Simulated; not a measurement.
# ScV: a trial structure relaxed, part 2 of 3

The task: take a trial cell of ScV to zero force and stress.

DFT PBE, scalar-relativistic, plane waves, PAW. Earlier steps stand in the parts before.

### Step 3. Coarse relaxation

Contents of input.yaml:

```yaml
crystal:
  lattice:
    - [3.32435025, 0.0, 0.0]
    - [0.0, 3.32435025, 0.0]
    - [0.0, 0.0, 3.32435025]
  atoms:
    - { symbol: Sc, position: [0.5, 0.5, 0.5] }
    - { symbol: V, position: [0.0, 0.0, 0.0], spin: 2.0 }
basis:
  ecutwfc: 420
kpoints:
  mp_grid: { grid: [6, 6, 6] }
hamiltonian:
  xc: pbe
scf:
  occupations: { method: gaussian, width: 0.1 }
  lower_state_search: "off"
output:
  forces: true
  stress: true
  eigenvalues: true
  populations: true
magnetization:
  spin_polarized: true
relax:
  adjacent_minimum: "off"
  f_tol: 0.04
  max_steps: 70
  cell: { stress_tol: 0.4 }
```

Started as:

```sh
> dft run input.yaml --threads 1 --pin off --max-ram 2048MiB --backend cpu --events-out ev --progress --plain --runs-dir out
```

Standard output:

```text
Warning: RAYON_NUM_THREADS=1 ignored (pool sized by the plan → 1); use --threads N
Engine: dft, aarch64-unknown-linux-gnu
Pseudopotentials: kind: paw
Pseudopotential: Sc, paw, valence charge 11, recommended cutoff 420 eV (normal), Sc.paw
Pseudopotential: V, paw, valence charge 13, recommended cutoff 420 eV (normal), V.paw
Functional definition: PBE
  parameter kappa = 0.804
  parameter beta = 0.06672455060314922
  exchange = pbe_x(kappa = kappa, mu = beta*pi^2/3)
  correlation = pbe_c(beta = beta)
Crystal: 2 atoms, lattice volume = 36.738 Å³
Basis set: ecut = 420 eV, 739 PW (Γ), exchange–correlation on 48×48×48 points (8 copies of the dense FFT grid, shifted against one another)
Bands: 17, of which v1, the nominal top of the filled ones, is band 12 counted from 1 (11 counted from 0)
Symmetry: 48 space group operations
Space group: Pm-3m (ITA 221), of the structure as read, at distance tolerance 3.3e-5 Å
Magnetic group: BNS 221.92 (UNI 1594), of the structure as read, at distance tolerance 3.3e-5 Å
k-points: 20 of 216
Non-local potential: Sc, projectors of the file, l = 0: 3, l = 1: 2, l = 2: 3, l = 3: 1
Non-local potential: V, projectors of the file, l = 0: 3, l = 1: 2, l = 2: 3, l = 3: 1
PAW form: soft (Blöchl's): semilocal exchange-correlation on the pseudo side does not see the compensation charge
PAW one-centre angular grid: Sc, 590 points (default); XC on 64 Gauss nodes
PAW one-centre angular grid: V, 590 points (default); XC on 64 Gauss nodes
Initial density: superposition of atomic densities (chi_scale 0.1, normalization cell)
Starting moments: Σ|m| = 2 μB on 1 of 2 sites
Initial wavefunctions: pseudopotential atomic-orbital guess
Functional: x = pbe(κ = 0.804, μ = 0.2195149727645171), c = pbe(β = 0.06672455060314922)
iter 1 solved again at ethr=1.51e-3 eV; its pass at ethr=3.10e-3 eV (dr2=3.62e-1 eV) is discarded
SCF iter   1: F=—  HF=-5047.334044 eV  |F-HF|=—  |Δ(HF+E_count)|=         —  Δρ=2.89e-2 (↑2.89e-2 ↓2.33e-2)  dr2=3.62e-1  dr2_m=1.73e-1  M=2.444 μB ∫|m|=2.447 μB  β_m=1.00  ethr=1.51e-3  ⟨swp⟩=1.0  Hψ=3543  notcnv=0
preconditioner: auto → none  [metal: Δε(μ)=0.045 eV  Ē_g=3.402 eV  σ=0.100 eV  W_gap=0.25  n_scr=6 (ndim 8)  ℏωp=17.3 eV  f_vac=0.000  D(μ)=4.24/eV (n_scr^D=56)  sad-step TF]
SCF iter   2: F=—  HF=-5047.508613 eV  |F-HF|=—  |Δ(HF+E_count)|=   1.75e-1  Δρ=1.52e-2 (↑1.52e-2 ↓1.40e-2)  dr2=2.08e-1  dr2_m=4.28e-2  M=2.911 μB ∫|m|=2.915 μB  β_m=1.00  ethr=1.51e-3  ⟨swp⟩=2.5  Hψ=1045  notcnv=0
SCF iter   3: F=—  HF=-5047.544802 eV  |F-HF|=—  |Δ(HF+E_count)|=   3.62e-2  Δρ=2.94e-2 (↑2.94e-2 ↓1.04e-2)  dr2=8.12e-1  dr2_m=3.28e-2  M=2.898 μB ∫|m|=2.901 μB  β_m=0.30  ethr=8.65e-4  ⟨swp⟩=2.4  Hψ=1180  notcnv=0  defer=4
SCF iter   4: F=—  HF=-5047.482827 eV  |F-HF|=—  |Δ(HF+E_count)|=   6.20e-2  Δρ=5.63e-3 (↑5.63e-3 ↓5.49e-3)  dr2=8.43e-3  dr2_m=7.03e-3  M=3.093 μB ∫|m|=3.096 μB  β_m=1.00  ethr=8.65e-4  ⟨swp⟩=2.1  Hψ=1046  notcnv=0  defer=6
SCF iter   5: F=—  HF=-5047.491526 eV  |F-HF|=—  |Δ(HF+E_count)|=   8.70e-3  Δρ=6.62e-3 (↑6.62e-3 ↓1.76e-3)  dr2=1.60e-2  dr2_m=4.77e-3  M=3.206 μB ∫|m|=3.211 μB  β_m=1.00  ethr=3.51e-5  ⟨swp⟩=2.6  Hψ=1336  notcnv=0  defer=12
SCF iter   6: F=—  HF=-5047.494690 eV  |F-HF|=—  |Δ(HF+E_count)|=   3.16e-3  Δρ=1.27e-3 (↑1.27e-3 ↓1.16e-3)  dr2=1.63e-3  dr2_m=1.06e-4  M=3.230 μB ∫|m|=3.235 μB  β_m=1.00  ethr=3.51e-5  ⟨swp⟩=2.1  Hψ=871  notcnv=0  defer=12
SCF iter   7: F=—  HF=-5047.500269 eV  |F-HF|=—  |Δ(HF+E_count)|=   5.58e-3  Δρ=6.93e-4 (↑6.93e-4 ↓4.06e-4)  dr2=1.02e-4  dr2_m=4.97e-5  M=3.240 μB ∫|m|=3.244 μB  β_m=0.30  ethr=6.79e-6  ⟨swp⟩=1.9  Hψ=763  notcnv=0  defer=12
Mixer restart at iter 7: flushing history
spin-set hold released at iteration 7 (site moments contracting): the magnetisation degrees of freedom join the quasi-Newton model from the next iteration; the mixer history was flushed
SCF iter   8: F=—  HF=-5047.503139 eV  |F-HF|=—  |Δ(HF+E_count)|=   2.87e-3  Δρ=9.04e-4 (↑9.04e-4 ↓4.67e-4)  dr2=4.68e-4  dr2_m=6.51e-5  M=3.250 μB ∫|m|=3.255 μB  β_m=0.65  ethr=4.25e-7  ⟨swp⟩=2.0  Hψ=952  notcnv=0  defer=12
SCF iter   9: F=—  HF=-5047.507313 eV  |F-HF|=—  |Δ(HF+E_count)|=   4.17e-3  Δρ=4.45e-3 (↑4.45e-3 ↓1.20e-3)  dr2=1.70e-2  dr2_m=9.35e-4  M=3.235 μB ∫|m|=3.240 μB  β_m=0.33  ethr=4.25e-7  ⟨swp⟩=2.0  Hψ=1216  notcnv=0  defer=12  recentre
SCF iter  10: F=—  HF=-5047.505882 eV  |F-HF|=—  |Δ(HF+E_count)|=   1.43e-3  Δρ=4.82e-4 (↑4.82e-4 ↓2.74e-4)  dr2=4.02e-5  dr2_m=3.91e-5  M=3.262 μB ∫|m|=3.266 μB  β_m=0.65  ethr=4.25e-7  ⟨swp⟩=2.0  Hψ=1168  notcnv=0  defer=12
SCF iter  11: F=—  HF=-5047.506184 eV  |F-HF|=—  |Δ(HF+E_count)|=   3.02e-4  Δρ=1.51e-4 (↑1.51e-4 ↓5.79e-5)  dr2=5.05e-6  dr2_m=3.10e-6  M=3.272 μB ∫|m|=3.276 μB  β_m=0.60  ethr=1.67e-7  ⟨swp⟩=2.5  Hψ=1151  notcnv=0  defer=11
SCF iter  12: F=—  HF=-5047.506187 eV  |F-HF|=—  |Δ(HF+E_count)|=   2.79e-6  Δρ=4.25e-5 (↑4.25e-5 ↓2.20e-5)  dr2=1.67e-6  dr2_m=1.48e-7  M=3.273 μB ∫|m|=3.277 μB  β_m=0.53  ethr=2.10e-8  ⟨swp⟩=2.1  Hψ=1080  notcnv=0  defer=11
iter 13 did not close the SCF: its close was put off for a magnetic moment that had not settled (scf_convergence_deferred on its scf_iter line)
SCF iter  13: F=-5047.506187 eV  HF=-5047.506187 eV  |F-HF|=2.35e-8  |Δ(HF+E_count)|=   2.03e-7  Δρ=1.14e-5 (↑1.14e-5 ↓7.34e-6)  dr2=2.54e-8  dr2_m=2.58e-8  M=3.273 μB ∫|m|=3.277 μB  β_m=0.76  ethr=4.17e-10  ⟨swp⟩=2.8  Hψ=2268  notcnv=0
SCF iter  14: F=-5047.506187 eV  HF=-5047.506187 eV  |F-HF|=2.53e-10  |Δ(HF+E_count)|=   6.15e-8  Δρ=7.74e-7 (↑7.74e-7 ↓7.64e-7)  dr2=4.06e-11  dr2_m=1.87e-10  M=3.273 μB ∫|m|=3.278 μB  ethr=1.06e-10  ⟨swp⟩=2.0  Hψ=1985  notcnv=0
the search or the solves at the SCF's close seem to have found levels that the self-consistency loop had missed (the run counts 1). By its estimate they hold under 1e-12 electrons; where the run keeps them, the occupations were computed again with them
SCF 1 converged in 14 iterations: F = -5047.506187 eV  dr2 = 4.06e-11
relax step   1: F+E_penalty+E_count = -5047.50618683 eV  Δ(F+E_penalty+E_count) = +0.000e0 eV  max|allowed force component| = 2.482e-29 eV/Å  Δτ_max = 0.0000 Å  P = +4.925 GPa  Ω = 36.738 Å³  (14 SCF iters, dr2 threshold 1.00e-7 eV, accepted)
Crystal: 2 atoms, lattice volume = 40.780 Å³
Basis set: ecut = 420 eV, 799 PW (Γ), exchange–correlation on 48×48×48 points (8 copies of the dense FFT grid, shifted against one another)
Initial density: handed on by an earlier stage of this run
Starting moments: Σ|m| = 2 μB on 1 of 2 sites; this step starts from the density that it was given
Initial wavefunctions: those handed on with the density
iter 1 solved again at ethr=1.84e-4 eV; its pass at ethr=3.10e-3 eV (dr2=4.42e-2 eV) is discarded
SCF iter   1: F=—  HF=-5047.516536 eV  |F-HF|=—  |Δ(HF+E_count)|=         —  Δρ=1.21e-2 (↑1.21e-2 ↓3.31e-3)  dr2=4.49e-2  dr2_m=2.18e-2  M=3.443 μB ∫|m|=3.449 μB  β_m=0.30  ethr=1.84e-4  ⟨swp⟩=1.0  Hψ=4065  notcnv=0
preconditioner: auto → none  [metal: Δε(μ)=0.042 eV  Ē_g=3.189 eV  σ=0.100 eV  W_gap=0.23  n_scr=6 (ndim 8)  ℏωp=16.4 eV  f_vac=0.000  D(μ)=2.27/eV (n_scr^D=26)]
SCF iter   2: F=—  HF=-5047.531404 eV  |F-HF|=—  |Δ(HF+E_count)|=   1.49e-2  Δρ=1.10e-2 (↑1.10e-2 ↓6.58e-3)  dr2=1.89e-1  dr2_m=2.53e-3  M=3.376 μB ∫|m|=3.382 μB  β_m=0.18  ethr=1.84e-4  ⟨swp⟩=2.1  Hψ=1046  notcnv=0  recentre
SCF iter   3: F=—  HF=-5047.515542 eV  |F-HF|=—  |Δ(HF+E_count)|=   1.59e-2  Δρ=7.39e-3 (↑7.39e-3 ↓3.07e-3)  dr2=1.09e-2  dr2_m=1.00e-2  M=3.430 μB ∫|m|=3.436 μB  β_m=0.13  ethr=1.84e-4  ⟨swp⟩=2.1  Hψ=1054  notcnv=0
SCF iter   4: F=—  HF=-5047.516550 eV  |F-HF|=—  |Δ(HF+E_count)|=   1.01e-3  Δρ=2.68e-3 (↑2.68e-3 ↓2.61e-3)  dr2=2.64e-4  dr2_m=2.53e-3  M=3.418 μB ∫|m|=3.425 μB  β_m=0.25  ethr=4.54e-5  ⟨swp⟩=1.5  Hψ=808  notcnv=0
SCF iter   5: F=—  HF=-5047.518197 eV  |F-HF|=—  |Δ(HF+E_count)|=   1.65e-3  Δρ=5.13e-4 (↑2.65e-4 ↓5.13e-4)  dr2=4.67e-5  dr2_m=5.47e-5  M=3.420 μB ∫|m|=3.428 μB  β_m=0.64  ethr=1.10e-6  ⟨swp⟩=2.0  Hψ=1166  notcnv=0
SCF iter   6: F=—  HF=-5047.518241 eV  |F-HF|=—  |Δ(HF+E_count)|=   4.36e-5  Δρ=2.70e-4 (↑2.70e-4 ↓9.77e-5)  dr2=2.71e-5  dr2_m=1.13e-5  M=3.423 μB ∫|m|=3.431 μB  β_m=0.82  ethr=1.94e-7  ⟨swp⟩=2.0  Hψ=846  notcnv=0
SCF iter   7: F=—  HF=-5047.518253 eV  |F-HF|=—  |Δ(HF+E_count)|=   1.24e-5  Δρ=1.05e-4 (↑1.05e-4 ↓1.63e-5)  dr2=6.87e-6  dr2_m=1.02e-6  M=3.424 μB ∫|m|=3.432 μB  β_m=0.91  ethr=1.13e-7  ⟨swp⟩=2.1  Hψ=818  notcnv=0
SCF iter   8: F=-5047.518253 eV  HF=-5047.518253 eV  |F-HF|=5.40e-9  |Δ(HF+E_count)|=   2.61e-8  Δρ=7.10e-6 (↑7.10e-6 ↓3.76e-6)  dr2=1.39e-8  dr2_m=1.00e-8  M=3.424 μB ∫|m|=3.432 μB  ethr=8.33e-10  ⟨swp⟩=2.7  Hψ=2187  notcnv=0
SCF 2 converged in 8 iterations: F = -5047.518253 eV  dr2 = 1.39e-8
relax step   2: F+E_penalty+E_count = -5047.51825337 eV  Δ(F+E_penalty+E_count) = -1.207e-2 eV  max|allowed force component| = 1.972e-30 eV/Å  Δτ_max = 0.0000 Å  P = -3.211 GPa  Ω = 40.780 Å³  energy of the carried Pulay correction = -1.007e-3 eV  (8 SCF iters, dr2 threshold 2.00e-7 eV, accepted)
Crystal: 2 atoms, lattice volume = 39.083 Å³
Basis set: ecut = 420 eV, 751 PW (Γ), exchange–correlation on 48×48×48 points (8 copies of the dense FFT grid, shifted against one another)
iter 1 solved again at ethr=2.96e-5 eV; its pass at ethr=3.10e-3 eV (dr2=7.10e-3 eV) is discarded
SCF iter   1: F=—  HF=-5047.537673 eV  |F-HF|=—  |Δ(HF+E_count)|=         —  Δρ=4.98e-3 (↑4.98e-3 ↓1.46e-3)  dr2=6.66e-3  dr2_m=3.61e-3  M=3.352 μB ∫|m|=3.359 μB  β_m=0.30  ethr=2.96e-5  ⟨swp⟩=1.0  Hψ=4002  notcnv=0
preconditioner: auto → none  [metal: Δε(μ)=0.051 eV  Ē_g=3.310 eV  σ=0.100 eV  W_gap=0.27  n_scr=6 (ndim 8)  ℏωp=16.8 eV  f_vac=0.000  D(μ)=1.86/eV (n_scr^D=18)]
SCF iter   2: F=—  HF=-5047.539582 eV  |F-HF|=—  |Δ(HF+E_count)|=   1.91e-3  Δρ=3.48e-3 (↑3.48e-3 ↓2.72e-3)  dr2=2.22e-2  dr2_m=1.47e-4  M=3.372 μB ∫|m|=3.379 μB  β_m=0.19  ethr=2.77e-5  ⟨swp⟩=2.1  Hψ=1034  notcnv=0
SCF iter   3: F=—  HF=-5047.537484 eV  |F-HF|=—  |Δ(HF+E_count)|=   2.10e-3  Δρ=1.89e-3 (↑1.89e-3 ↓1.46e-3)  dr2=1.40e-4  dr2_m=9.73e-4  M=3.359 μB ∫|m|=3.366 μB  β_m=0.12  ethr=2.77e-5  ⟨swp⟩=1.9  Hψ=796  notcnv=0
SCF iter   4: F=—  HF=-5047.537707 eV  |F-HF|=—  |Δ(HF+E_count)|=   2.23e-4  Δρ=1.17e-3 (↑1.17e-3 ↓1.15e-3)  dr2=4.40e-5  dr2_m=4.63e-4  M=3.360 μB ∫|m|=3.367 μB  β_m=0.25  ethr=5.84e-7  ⟨swp⟩=1.5  Hψ=724  notcnv=0
SCF iter   5: F=—  HF=-5047.537982 eV  |F-HF|=—  |Δ(HF+E_count)|=   2.75e-4  Δρ=2.60e-4 (↑2.04e-4 ↓2.60e-4)  dr2=1.57e-6  dr2_m=1.91e-5  M=3.360 μB ∫|m|=3.367 μB  β_m=0.52  ethr=1.83e-7  ⟨swp⟩=2.0  Hψ=1164  notcnv=0
SCF iter   6: F=—  HF=-5047.537995 eV  |F-HF|=—  |Δ(HF+E_count)|=   1.30e-5  Δρ=6.77e-5 (↑6.77e-5 ↓3.90e-5)  dr2=6.24e-7  dr2_m=9.35e-7  M=3.360 μB ∫|m|=3.367 μB  β_m=0.76  ethr=8.33e-10  ⟨swp⟩=5.5  Hψ=2858  notcnv=0
SCF iter   7: F=—  HF=-5047.537997 eV  |F-HF|=—  |Δ(HF+E_count)|=   1.98e-6  Δρ=3.22e-5 (↑3.22e-5 ↓6.09e-6)  dr2=5.89e-7  dr2_m=1.00e-7  M=3.360 μB ∫|m|=3.367 μB  β_m=0.88  ethr=2.60e-9  ⟨swp⟩=2.0  Hψ=1124  notcnv=0
SCF iter   8: F=-5047.537997 eV  HF=-5047.537997 eV  |F-HF|=2.20e-9  |Δ(HF+E_count)|=   3.86e-8  Δρ=5.30e-6 (↑5.30e-6 ↓2.88e-6)  dr2=9.16e-9  dr2_m=4.43e-9  M=3.361 μB ∫|m|=3.367 μB  ethr=8.33e-10  ⟨swp⟩=2.0  Hψ=2019  notcnv=0
SCF 3 converged in 8 iterations: F = -5047.537997 eV  dr2 = 9.16e-9
relax step   3: F+E_penalty+E_count = -5047.53799661 eV  Δ(F+E_penalty+E_count) = -1.974e-2 eV  max|allowed force component| = 3.336e-30 eV/Å  Δτ_max = 0.0000 Å  P = -0.296 GPa  Ω = 39.083 Å³  energy of the carried Pulay correction = -5.972e-4 eV  (8 SCF iters, dr2 threshold 2.00e-7 eV, accepted)
Initial wavefunctions: pseudopotential atomic-orbital guess (no wavefunctions were taken with the density)
iter 1 solved again at ethr=3.48e-9 eV; its pass at ethr=3.10e-3 eV (dr2=8.36e-7 eV) is discarded
SCF iter   1: F=—  HF=-5047.538590 eV  |F-HF|=—  |Δ(HF+E_count)|=         —  Δρ=1.03e-4 (↑1.03e-4 ↓7.59e-5)  dr2=6.46e-7  dr2_m=2.42e-7  M=3.361 μB ∫|m|=3.367 μB  β_m=0.30  ethr=3.48e-9  ⟨swp⟩=3.0  Hψ=4368  notcnv=0
preconditioner: auto → none  [metal: Δε(μ)=0.051 eV  Ē_g=3.299 eV  σ=0.100 eV  W_gap=0.27  n_scr=6 (ndim 8)  ℏωp=16.8 eV  f_vac=0.000  D(μ)=1.80/eV (n_scr^D=18)]
SCF iter   2: F=—  HF=-5047.538605 eV  |F-HF|=—  |Δ(HF+E_count)|=   1.57e-5  Δρ=7.14e-5 (↑7.14e-5 ↓5.29e-5)  dr2=2.93e-7  dr2_m=1.22e-7  M=3.361 μB ∫|m|=3.367 μB  β_m=0.58  ethr=2.69e-9  ⟨swp⟩=1.0  Hψ=680  notcnv=0
SCF iter   3: F=—  HF=-5047.538621 eV  |F-HF|=—  |Δ(HF+E_count)|=   1.52e-5  Δρ=7.34e-5 (↑7.34e-5 ↓1.86e-5)  dr2=4.39e-6  dr2_m=2.93e-7  M=3.360 μB ∫|m|=3.367 μB  β_m=0.36  ethr=1.22e-9  ⟨swp⟩=2.0  Hψ=1063  notcnv=0  recentre
SCF iter   4: F=—  HF=-5047.538621 eV  |F-HF|=—  |Δ(HF+E_count)|=   6.80e-8  Δρ=6.62e-6 (↑6.62e-6 ↓4.09e-6)  dr2=3.79e-8  dr2_m=1.98e-9  M=3.361 μB ∫|m|=3.367 μB  β_m=0.35  ethr=1.22e-9  ⟨swp⟩=2.0  Hψ=1089  notcnv=0
SCF iter   5: F=-5047.538620 eV  HF=-5047.538620 eV  |F-HF|=8.17e-10  |Δ(HF+E_count)|=   1.04e-6  Δρ=2.02e-6 (↑2.02e-6 ↓1.39e-6)  dr2=7.09e-10  dr2_m=7.91e-10  M=3.361 μB ∫|m|=3.367 μB  ethr=5.33e-12  ⟨swp⟩=2.3  Hψ=2062  notcnv=0
SCF 4 converged in 5 iterations: F = -5047.538620 eV  dr2 = 7.09e-10
relax step   4: F+E_penalty+E_count = -5047.53861951 eV  Δ(F+E_penalty+E_count) = -6.229e-4 eV  max|allowed force component| = 6.755e-30 eV/Å  Δτ_max = 0.0000 Å  P = -0.287 GPa  Ω = 39.083 Å³  stress off target by 2.87e-1 GPa  SCF on the basis re-selected at this cell (its energy is not comparable with the rows above)  (5 SCF iters)
basis re-selected at this cell: Δ(F+E_penalty+E_count) = -6.229e-4 eV, ΔP = +0.009 GPa vs the last step (what re-selecting the basis moved, of the pressure what is left beyond the Pulay correction that the steps carried, after the strain that the cell walked since its last selection, with what the two solves' SCF thresholds leave and, on support functions, any second-order correction that the steps lacked; it is no measure of the basis error at this ecutwfc). This SCF's stress stands 2.87e-1 GPa from its target on what of the cell is left free (relax.cell.stress_tol is 4.00e-1 GPa) and its largest allowed force component is 6.75e-30 eV/Å (relax.f_tol is 4.00e-2 eV/Å): within both
SCF converged after 5 iterations
Magnetization: 3.3606 μB (13.6803 up, 10.3197 down)
Absolute magnetization: 3.3679 μB (∫|ρ↑−ρ↓|, with the PAW one-centre terms)
Spin contamination: 0.0308 ħ² per cell (⟨S²⟩ above its minimum at these occupations)
Per-site moments (μB) at R_I (Å): [(0.3794360011021212, 1.2123230987824338), (2.304540560070885, 1.2123230987824338)]
Free energy (F): -5047.538620 eV
Harris-Foulkes:  -5047.538620 eV  (|F-HF|=8.17e-10)
Internal energy: -5047.529633 eV  (E = F + TS)
E sigma→0 (E₀):  -5047.534126 eV
Entropy (-TS):   -0.008986 eV (-4.493 meV/atom)
Fermi energy:    11.424802 eV
--- Per-component energies (eV) ---
  E_band       = -350.179128
  E_kinetic    = 595.066794
  E_local      = -1918.608634  (includes V_loc(G=0)·N_el)
  E_nonlocal   = 41.286558
  E_hartree    = 770.858641
  E_xc         = -233.522829
  E_vxc        = -292.815027  (∫ρ·V_xc dr)
  E_paw        = -2070.354948  (= ΣΔE_a)
  E_vpaw       = -316.827063  (= ΣTr[D̂ρ^β])
  E_aug_tail   = 0.000305  (compensation charges beyond the density's cutoff)
  E_ewald      = -2232.255520
  E_smearing   = -0.008986  (= −TS)
  E_closure    = -0.000000  (closes the sum)
  Σ components = -5047.538620   (vs F -5047.538620, Δ=0.00e0)
--- Forces (eV/Å), atoms counted from 1 ---
  atom   1  Sc     0.00000000     0.00000000     0.00000000
  atom   2  V      0.00000000     0.00000000    -0.00000000
  max |Σ_I F_I| component: 1.38e-29 eV/Å
--- Stress (GPa, compression-positive) ---
       -0.287232       0.000000      -0.000000
        0.000000      -0.287232       0.000000
       -0.000000       0.000000      -0.287232
  P = ⅓ Tr σ = -0.2872 GPa (-2.872 kbar)
--- Band table (eV; the first three rows and the last of 40) ---
  k-point 0 ↑: bands = ["-53.0763", "-37.5561", "-26.9175", "-26.9175", "-26.9175", "-16.1338", "-16.1338", "-16.1338", "5.3354", "9.3671", "9.3671", "11.4148", "11.4148", "11.4148", "13.9205", "13.9205", "15.2564"]
  k-point 1 ↑: bands = ["-53.0756", "-37.5532", "-26.9273", "-26.9163", "-26.9163", "-16.1758", "-16.1316", "-16.1316", "5.7631", "9.5078", "9.5842", "11.3515", "11.3515", "11.5082", "13.6030", "13.9583", "14.5301"]
  k-point 2 ↑: bands = ["-53.0741", "-37.5474", "-26.9470", "-26.9139", "-26.9139", "-16.2587", "-16.1273", "-16.1273", "6.9366", "9.5053", "10.1633", "11.2404", "11.2404", "11.7174", "12.8182", "13.5766", "13.6048"]
  k-point 19 ↓: bands = ["-50.9774", "-37.2485", "-24.8760", "-24.8760", "-24.8760", "-15.9865", "-15.9865", "-15.9865", "11.5671", "11.5671", "11.5671", "11.8968", "11.8968", "11.8968", "14.3127", "14.3127", "15.7911"]
--- Relaxed structure (3 steps of the walk, 3 accepted, 1 SCFs on fresh bases) ---
  F+E_penalty+E_count = -5047.53861951 eV   max|allowed force component| = 6.755e-30 eV/Å   (the final SCF, on the basis selected at the relaxed cell)
  cell:  # Å, volume = 39.0833 Å³
    - [3.3936245693422515, 6.4197664812907865e-34, -8.345696425678021e-34]
    - [6.4197664812907865e-34, 3.3936245693422515, 0.0]
    - [-7.061743129419865e-34, 0.0, 3.3936245693422515]
  atoms:
    - { symbol: Sc, position: [0.5, 0.5, 0.5] }
    - { symbol: V, position: [-2.1954454112323918e-48, -4.1164601460607357e-48, -1.2069588789031294e-36] }
--- Löwdin populations: 2 sites ---
  site symbol       q [e]    m [muB]
     0     Sc     10.9305     0.5562
     1      V     12.7929     2.6445
  spilling = 0.011525 (of n_electrons = 24.000000)
```

It took 7.2 s on 1 thread of Arm Neoverse V2, shared host; peak memory 0.31 GiB.

Step by step:

| step | E - E(step 1) (eV/cell) | largest force component (eV/Å) | pressure (GPa) | volume (Å³) |
| --- | --- | --- | --- | --- |
| 1 | 0.0000 | 0.0000 | 4.93 | 36.74 |
| 2 | -0.0121 | 0.0000 | -3.21 | 40.78 |
| 3 | -0.0318 | 0.0000 | -0.30 | 39.08 |
| 4 | -0.0324 | 0.0000 | -0.29 | 39.08 |

Step 1 is the start. Step 4 repeats the geometry before it on a plane-wave basis chosen anew for that cell, so its energy need not be comparable with the rows above.

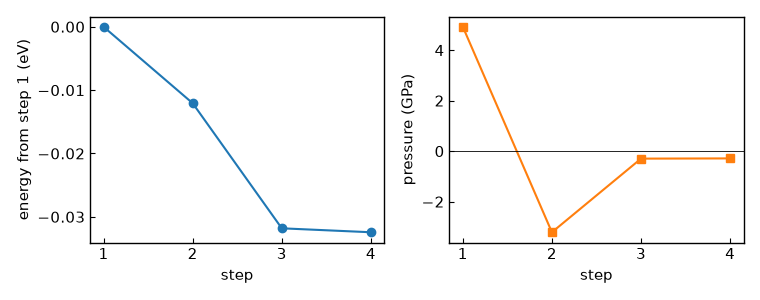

Energy and pressure along the relaxation.

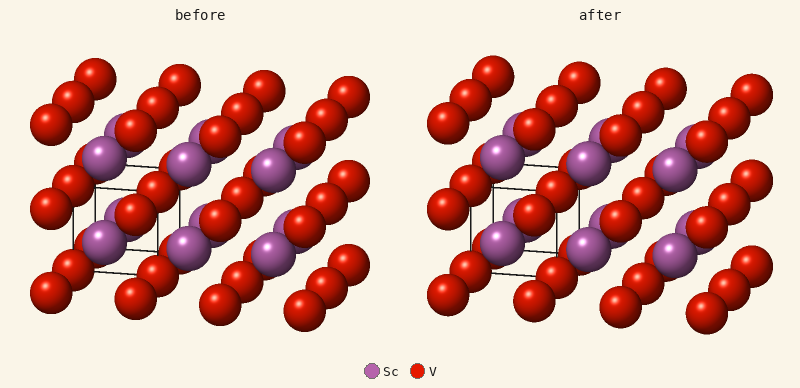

The structure before (left) and after (right) the relaxation, drawn at the same scale. The change is too small to see at this scale.

|  | before | after | change |
| --- | --- | --- | --- |
| a (Å) | 3.324 | 3.394 | +2.1 % |
| b (Å) | 3.324 | 3.394 | +2.1 % |
| c (Å) | 3.324 | 3.394 | +2.1 % |
| volume (Å³/atom) | 18.37 | 19.54 | +6.4 % |
| shortest distance (Å) | 2.879 | 2.939 | +2.1 % |
| space group (0.01 Å) | Pm-3m | Pm-3m | same |

The run keeps the 48 symmetry operations of the start, so it could not have lowered the symmetry.

Site by site:

```tsv
atom	moment in the atom's sphere (μB)	Löwdin electrons
Sc1	0.38	10.93
V2	2.30	12.79
```

The Löwdin counts miss 0.28 of the 24 electrons, which the atomic orbitals do not span, so they are no charges.

(Continued in part 3 of 3.)
